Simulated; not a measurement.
# The network of 70Al₂O₃–30P₂O₅ (mol %) glass

A 70Al₂O₃–30P₂O₅ (mol %) glass at 2.86 g/cm³. 762 atoms were melted at 4000 K with the pair potential of Pedone and co-workers (2006) and cooled to 300 K at 500 K/ps; the structure is a snapshot at 300 K.

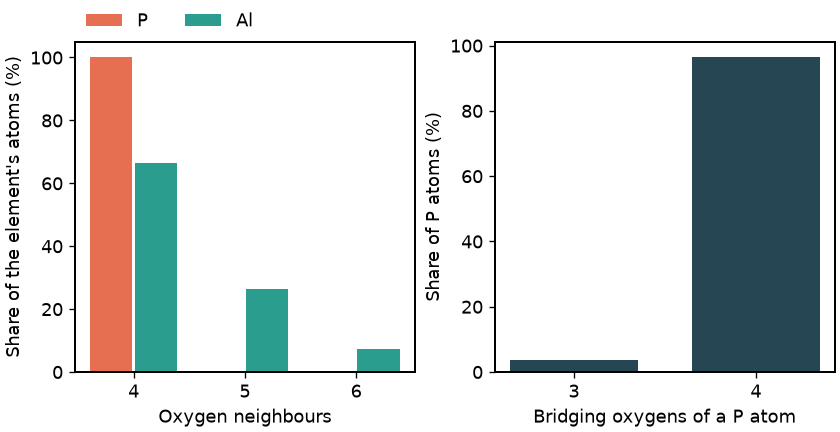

All 82 P atoms have four oxygen neighbours. Of the 190 Al atoms 126 have four oxygen neighbours, 50 have five and 14 have six. An oxygen bridges where it is bound to two or more P or Al atoms: 487 of the 490 oxygens do, 3 hang on one such atom. On average a P atom has 3.96 bridging oxygens. Of the 801 pairs of neighbouring units (each a P or Al atom with its oxygens), 721 share a corner, 79 an edge and 1 a face.

Values given without a source come from calculations.

The run (SCF, revPBE, Al95P41O245, 762 atoms, k-mesh 1×1×1, cutoff 420 eV) took 6.3 s on 1 × NVIDIA GB200 with 32 threads of Arm Neoverse V2, shared host.
